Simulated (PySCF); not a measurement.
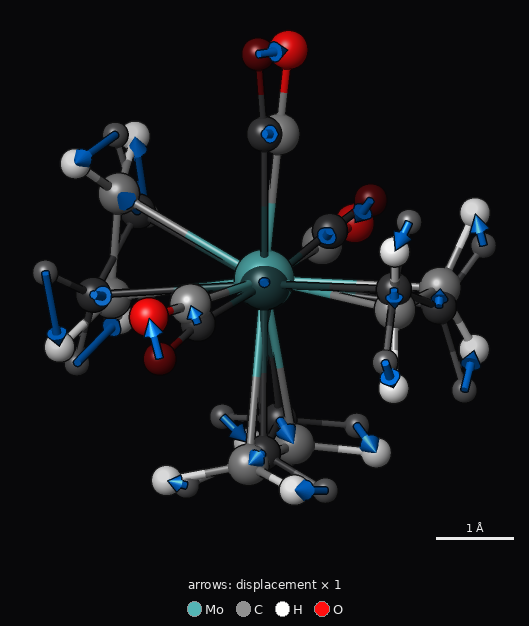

This is a relaxation of C$_{9}$H$_{12}$MoO$_{3}$. The starting structure is drawn faded, the final one solid; blue arrows show the displacements, at their true length. The two geometries are superimposed by the best rigid fit.

A ball-and-stick model, seen at a tilt.

The start comes from GFN2-xTB. Its atoms were then displaced at random by about 0.03 Å.

The calculation used PBE0-D3(BJ)/def2-SVP geometry optimisation, gas phase (PySCF 2.14.0, density-fitted response routines). 

**What happened in the run?**

After 39 geometry steps the energy has fallen by 45.5 kcal/mol. The largest move after the best rigid fit is that of an H atom, 1.37 Å. Largest moves by element: H 1.37 Å, C 0.67 Å, O 0.57 Å, Mo 0.13 Å. Some distances before and after: C–Mo 2.221 → 2.438 Å, C–Mo 1.870 → 2.034 Å, C–Mo 2.296 → 2.437 Å, C–H 1.199 → 1.093 Å. Bond angles that change, for instance: C–C–H 113.0° → 119.7°, Mo–C–H 118.5° → 112.1°, Mo–C–H 116.9° → 110.6°. The run took 18 min on 2 threads of AMD EPYC 9R45 96-Core Processor, on a shared host.
